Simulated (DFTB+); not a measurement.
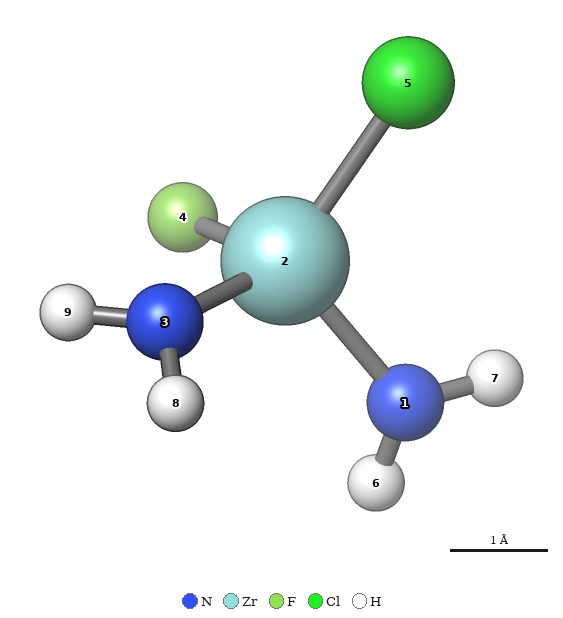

Fig. 1: The structure (ball-and-stick view, seen at a tilt; atoms are numbered from 1 in the order of the input). Sticks mark near contacts. Bond lengths as drawn: Cl–Zr 2.29 Å, F–Zr 1.87 Å, H–N 1.02 to 1.03 Å and N–Zr 2.01 Å.

# Energy and gradient calculation of ZrN2H4ClF

- system: ZrN2H4ClF, SMILES [NH2][Zr]([NH2])([F])[Cl]
- method: GFN1-xTB, R-SCC, dispersion built in (DFTB+ 25.1)

The geometry comes from this level: GFN2-xTB.

**Input file (dftb_in.hsd)**
```
Geometry = GenFormat {
  <<< "geo.gen"
}

Hamiltonian = xTB {
  Method = "GFN1-xTB"
  MaxSCCIterations = 100
  Mixer = Anderson {
    MixingParameter = 0.1
  }
}

Analysis = {
  PrintForces = Yes
}

Options = {
  WriteResultsTag = Yes
}

InputVersion = 25.1
```

**File geo.gen**
```
9 C
N Zr F Cl H
   1  1      0.843700      1.447350     -0.010020
   2  2     -0.443400     -0.041320     -0.416250
   3  1     -0.379690     -1.436400      1.034160
   4  3      0.096300     -0.890430     -1.998250
   5  4     -2.463690      0.927860     -0.903460
   6  5      1.862890      1.331320     -0.042630
   7  5      0.631090      2.388090     -0.365820
   8  5      0.038970     -1.324880      1.962520
   9  5     -0.186160     -2.401580      0.739740
```

Command:
```bash
dftb+ > dftb.out
```

**The program's output**
```
|  DFTB+ development version (commit: a23bfb2)

Reading input file 'dftb_in.hsd'
Parser version: 14

--------------------------------------------------------------------------------

Processed input in HSD format written to 'dftb_pin.hsd'

Starting initialization...
--------------------------------------------------------------------------------
OpenMP threads:              1
Chosen random seed:          573739123
Current stacksize:           unlimited
Mode:                        Static calculation
Self consistent charges:     Yes
SCC-tolerance:                 0.100000E-04
Max. scc iterations:                    100
Shell resolved Hubbard:      Yes
Spin polarisation:           No
Nr. of up electrons:            16.000000
Nr. of down electrons:          16.000000
Periodic boundaries:         No
Electronic solver:           Relatively robust
Mixer:                       Anderson mixer
Mixing parameter:                  0.100000
Nr. of chrg. vectors to mix:              4
Max. SCC-cycles:                        100
tblite library version:      0.3.0
-> parametrization:          GFN1-xTB
-> repulsion:                Yes
-> dispersion:               Yes
-> halogen bonding:          Yes
-> electrostatics:           Yes
   -> isotropic:             Yes
   -> anisotropic:           No
   -> third-order:           Yes
Electronic temperature:              0.950045E-03 H      0.258520E-01 eV
Initial charges:             Set automatically (system chrg:   0.000E+00)
Included shells:             N:  s, p
                            Zr:  d, s, p
                             F:  s, p
                            Cl:  s, p, d
                             H:  s, s2
Extra options:
                             Mulliken analysis
                             Force calculation
Force type                   original

--------------------------------------------------------------------------------

***  Geometry step: 0

 iSCC Total electronic   Diff electronic      SCC error
    1   -0.19154652E+02    0.00000000E+00    0.18421880E+01
    2   -0.19161688E+02   -0.19154652E+02    0.18199470E+01
    3   -0.24671027E+02   -0.70358133E-02    0.87160581E+01
    4   -0.19367594E+02   -0.55093393E+01    0.12751857E+01
    5   -0.23938946E+02    0.53034335E+01    0.84846648E+01
    6   -0.19517348E+02   -0.45713525E+01    0.77918298E+00
    7   -0.19600384E+02    0.44215980E+01    0.33328924E+00
    8   -0.19612609E+02   -0.83035704E-01    0.45957837E+00
    9   -0.19590649E+02   -0.12225135E-01    0.62134806E+00
   10   -0.19620429E+02    0.21959699E-01    0.17590143E+00
   11   -0.19623054E+02   -0.29779400E-01    0.62761780E-01
   12   -0.19621354E+02   -0.26253796E-02    0.16177533E+00
   13   -0.19624019E+02    0.17003928E-02    0.24263042E-01
   14   -0.19624101E+02   -0.26653673E-02    0.12382469E-01
   15   -0.19624097E+02   -0.81550608E-04    0.94572341E-02
   16   -0.19624087E+02    0.34754217E-05    0.13807625E-01
   17   -0.19624118E+02    0.98743793E-05    0.12099775E-02
   18   -0.19624118E+02   -0.30358469E-04    0.11079570E-02
   19   -0.19624118E+02   -0.19687698E-06    0.29539496E-03
   20   -0.19624118E+02   -0.28076433E-06    0.28815320E-03
   21   -0.19624118E+02   -0.59458962E-08    0.24947577E-03
   22   -0.19624118E+02   -0.17571189E-08    0.75163107E-04
   23   -0.19624118E+02   -0.80470031E-09    0.62451000E-04
   24   -0.19624118E+02   -0.14213342E-09    0.36756202E-04
   25   -0.19624118E+02   -0.12416024E-09    0.11690412E-04
   26   -0.19624118E+02    0.31157299E-11    0.96393654E-05

Total Energy:                      -19.5155708648 H         -531.0457 eV
Extrapolated to 0K:                -19.5155708648 H         -531.0457 eV
Total Mermin free energy:          -19.5155708648 H         -531.0457 eV
Force related energy:              -19.5155708648 H         -531.0457 eV

--------------------------------------------------------------------------------
--------------------------------------------------------------------------------
SCC                                    +       0.02 ( 76.6%)       0.04 ( 87.2%)
--------------------------------------------------------------------------------
Missing                                +       0.01 ( 23.4%)       0.01 ( 12.8%)
Total                                  =       0.02 (100.0%)       0.05 (100.0%)
--------------------------------------------------------------------------------
```

**File detailed.out**
```
Fermi distribution function

Calculation with static geometry

********************************************************************************
 iSCC Total electronic   Diff electronic      SCC error
   26   -0.19624118E+02    0.31157299E-11    0.96393654E-05
********************************************************************************

 Total charge:    -0.00000000

 Atomic gross charges (e)
 Atom           Charge
    1      -0.64680599
    2       1.26433844
    3      -0.64794502
    4      -0.45908978
    5      -0.40340603
    6       0.22322111
    7       0.22437540
    8       0.21974027
    9       0.22557159

Nr. of electrons (up):     32.00000000
Atom populations (up)
 Atom       Population
    1       5.64680599
    2       2.73566156
    3       5.64794502
    4       7.45908978
    5       7.40340603
    6       0.77677889
    7       0.77562460
    8       0.78025973
    9       0.77442841

l-shell populations (up)
 Atom Sh.   l       Population
    1   1   0       1.42096512
    1   2   1       4.22584087
    2   1   2       1.19493041
    2   2   0       0.45994513
    2   3   1       1.08078601
    3   1   0       1.41745084
    3   2   1       4.23049418
    4   1   0       1.76799358
    4   2   1       5.69109620
    5   1   0       1.82164442
    5   2   1       5.58638879
    5   3   2      -0.00462717
    6   1   0       0.75696921
    6   2   0       0.01980968
    7   1   0       0.75545527
    7   2   0       0.02016933
    8   1   0       0.76037379
    8   2   0       0.01988594
    9   1   0       0.75430750
    9   2   0       0.02012091

Orbital populations (up)
 Atom Sh.   l   m       Population  Label
    1   1   0   0       1.42096512  s
    1   2   1  -1       1.29777157  p_y
    1   2   1   0       1.68772832  p_z
    1   2   1   1       1.24034098  p_x
    2   1   2  -2       0.20243951  d_xy
    2   1   2  -1       0.21204781  d_yz
    2   1   2   0       0.32170819  d_z2
    2   1   2   1       0.11016261  d_xz
    2   1   2   2       0.34857229  d_x2-y2
    2   2   0   0       0.45994513  s
    2   3   1  -1       0.35142134  p_y
    2   3   1   0       0.38274509  p_z
    2   3   1   1       0.34661958  p_x
    3   1   0   0       1.41745084  s
    3   2   1  -1       1.28765743  p_y
    3   2   1   0       1.26970417  p_z
    3   2   1   1       1.67313257  p_x
    4   1   0   0       1.76799358  s
    4   2   1  -1       1.90070476  p_y
    4   2   1   0       1.88310851  p_z
    4   2   1   1       1.90728293  p_x
    5   1   0   0       1.82164442  s
    5   2   1  -1       1.87324064  p_y
    5   2   1   0       1.88505323  p_z
    5   2   1   1       1.82809492  p_x
    5   3   2  -2      -0.00057151  d_xy
    5   3   2  -1      -0.00112288  d_yz
    5   3   2   0      -0.00035182  d_z2
    5   3   2   1      -0.00185872  d_xz
    5   3   2   2      -0.00072225  d_x2-y2
    6   1   0   0       0.75696921  s
    6   2   0   0       0.01980968  s2
    7   1   0   0       0.75545527  s
    7   2   0   0       0.02016933  s2
    8   1   0   0       0.76037379  s
    8   2   0   0       0.01988594  s2
    9   1   0   0       0.75430750  s
    9   2   0   0       0.02012091  s2

Fermi level:                        -0.3638113726 H           -9.8998 eV
Band energy:                       -17.9033519720 H         -487.1750 eV
TS:                                  0.0000000000 H            0.0000 eV
Band free energy (E-TS):           -17.9033519720 H         -487.1750 eV
Extrapolated E(0K):                -17.9033519720 H         -487.1750 eV
Input / Output electrons (q):     32.0000000000     32.0000000000

Energy H0:                         -19.7506269748 H         -537.4419 eV
Energy SCC:                          0.1265088844 H            3.4425 eV
Total Electronic energy:           -19.6241180904 H         -533.9994 eV
Repulsive energy:                    0.1115628239 H            3.0358 eV
Halogen correction energy:           0.0000000000 H            0.0000 eV
Total energy:                      -19.5155708648 H         -531.0457 eV
Extrapolated to 0:                 -19.5155708648 H         -531.0457 eV
Total Mermin free energy:          -19.5155708648 H         -531.0457 eV
Force related energy:              -19.5155708648 H         -531.0457 eV

Non-constrained calculation

SCC converged

Total Forces
    1     -0.004604465515     -0.006471397867     -0.006468509428
    2      0.015073354547     -0.009429489204     -0.004600329372
    3      0.006558868262      0.005930103783     -0.007545630764
    4     -0.003045816171      0.006470101485      0.015161286150
    5     -0.007408611999      0.003460518408     -0.000409802816
    6     -0.004700436475      0.002697368051      0.000986974987
    7      0.003328278158     -0.004041638466      0.003273394988
    8     -0.002703775793     -0.001703451825     -0.003250393557
    9     -0.002497395015      0.003087885635      0.002853009811

Maximal derivative component:        0.151613E-01 au

Dipole moment:    1.65378115   -0.18772299    1.06959586 au
Dipole moment:    4.20349273   -0.47714428    2.71864171 Debye
```

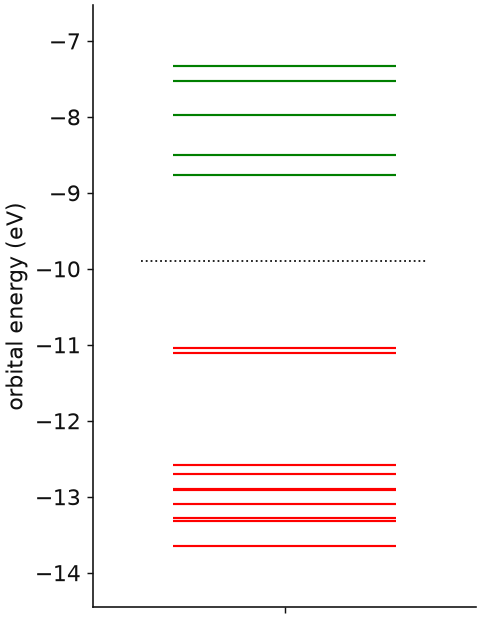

Fig. 2: Orbital energies near the frontier; the dotted line parts filled from empty levels, and levels within 0.02 eV of each other stand side by side. Highest filled −11.04 eV, lowest empty −8.76 eV, 2.28 eV apart.

**Summary**

- outcome: converged
- Mermin free energy: −19.515571 hartree
- basis functions: 38
- largest force: 0.944 eV/Å
- HOMO: −11.04 eV
- LUMO: −8.76 eV
- dipole moment: 5.03 D
- hardware: 1 thread of Intel Xeon (Sapphire Rapids), 64 GiB of memory available, shared host
- peak memory: 0.074 GiB

Settings chosen away from the usual ones: mixer_damping.

Run time: the DFTB+ run behind this (9 atoms in its input) took 0.08 s of wall time on one thread of Intel Xeon Platinum 8488C (Sapphire Rapids). The machine was shared with other jobs, which can slow a run.
